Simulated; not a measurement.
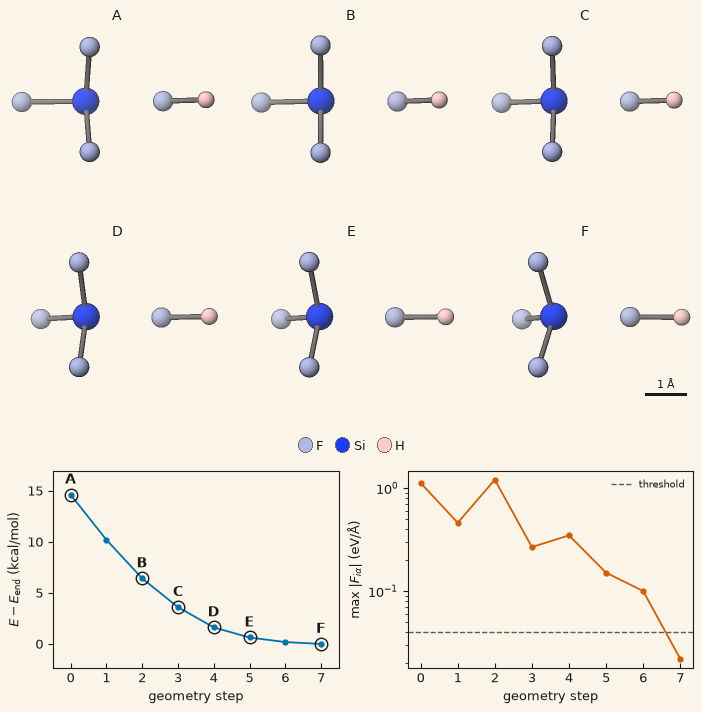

Frames of a constrained relaxation of SiHF4 (multiplicity 2), marked on the history of the run. Style: ball-and-stick. Shown at a tilt.

The reaction that was planned forms F1–H6 and breaks F1–Si2 (atoms numbered from 1 in input order).

The calculation used UKS PBE0-D4/def2-SVP.

The input:
```yaml
crystal:
  periodic: [false, false, false]
  atoms:
    - {symbol: F, position_ang: [-0.921200, -0.789800, 0.635900]}
    - {symbol: Si, position_ang: [0.697900, 0.014200, 0.011000]}
    - {symbol: F, position_ang: [0.147100, -0.294200, -1.446300]}
    - {symbol: F, position_ang: [0.082800, 1.379600, 0.539700]}
    - {symbol: F, position_ang: [2.198000, 0.491000, -0.342300]}
    - {symbol: H, position_ang: [-2.204600, -0.800700, 0.601900]}
basis:
  gaussian: {orbitals: def2-SVP}
magnetization: {spin_polarized: true, initial_magnetization: 1}
hamiltonian: {xc: pbe0, dispersion: d4}
relax: {f_tol: 0.04, max_steps: 150, escape_saddle: false, constraints: [{distance: [0, 5]}, {distance: [0, 1]}]}
```

Command:
```bash
dft run in.yaml --threads 8 --pin off --events-out ev --progress --plain --max-ram 19148MiB
```

Describe the path.

Answer. After 7 geometry steps the energy has fallen by 14.6 kcal/mol. The largest force component left free by the constraints goes from 1.1 to 0.022 eV/Å. The largest move after the best rigid fit is that of F5, 0.99 Å. Largest moves by element: F 0.99 Å, H 0.77 Å, Si 0.46 Å. Some distances before and after: Si2–F5 1.613 → 1.593 Å, Si2–F3 1.588 → 1.593 Å. Bond angles that change, for instance: F3–Si2–F5 100.3° → 109.7°. Cost: 6.5 s on 8 threads of Arm Neoverse V1, with other jobs on the host. From step 0 to 2: F5 moves most (0.28 Å), energy −8.20 kcal/mol. From step 2 to 3: F5 moves most (0.20 Å), energy −2.82 kcal/mol. From step 3 to 4: F5 moves most (0.20 Å), energy −1.98 kcal/mol. From step 4 to 5: H6 moves most (0.18 Å), energy −0.99 kcal/mol. From step 5 to 7: H6 moves most (0.25 Å), energy −0.63 kcal/mol.

```tsv
step	E − E(0), kcal/mol	largest force component, eV/Å
0	0.00	1.1242
1	-4.42	0.4623
2	-8.20	1.2094
3	-11.02	0.2688
4	-13.00	0.3490
5	-13.99	0.1515
6	-14.44	0.1007
7	-14.62	0.0221
```
